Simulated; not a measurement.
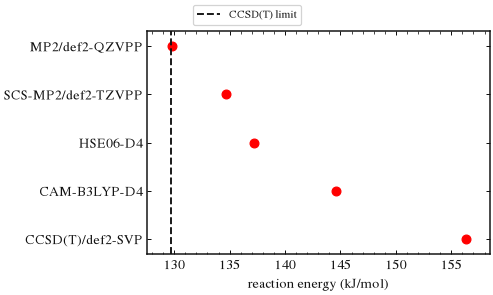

Electronic reaction energy of ScN₂H₄F ([NH2][Sc]([NH2])[F]) + NH₃ (N) → ScN₃H₆ ([NH2][Sc]([NH2])[NH2]) + HF (F) (SMILES in brackets) at several levels (functionals in def2-TZVPP unless a basis is named), isolated molecules at PBE0-D4 triple-zeta geometries, minima by their frequencies, no zero-point or thermal terms. The line is frozen-core CCSD(T) at the basis limit (MP2 extrapolated from triple and quadruple zeta, plus CCSD(T) less MP2 in a smaller set). The distance of MP2/def2-QZVPP, SCS-MP2/def2-TZVPP and CCSD(T)/def2-SVP to the limit includes basis error.

**What do zero-point energy and temperature add?**

Zero-point change −8.6 kJ/mol; at 298.15 K and 1 bar the CCSD(T) limit plus thermal terms gives an enthalpy of reaction of 123.3 and a free energy of 125.6 kJ/mol (harmonic PBE0-D4 modes, ideal gas).

**Give the values.**

```csv
level,kJ/mol,less CCSD(T) limit
MP2/def2-QZVPP,129.8,0.1
SCS-MP2/def2-TZVPP,134.7,5.0
HSE06-D4,137.2,7.5
CAM-B3LYP-D4,144.6,14.9
CCSD(T)/def2-SVP,156.3,26.7
CCSD(T) limit,129.7,0.0
```

Caveats: no scalar relativity up to krypton; outer-core shells are correlated without core-valence functions, which makes the correlated values less sure.
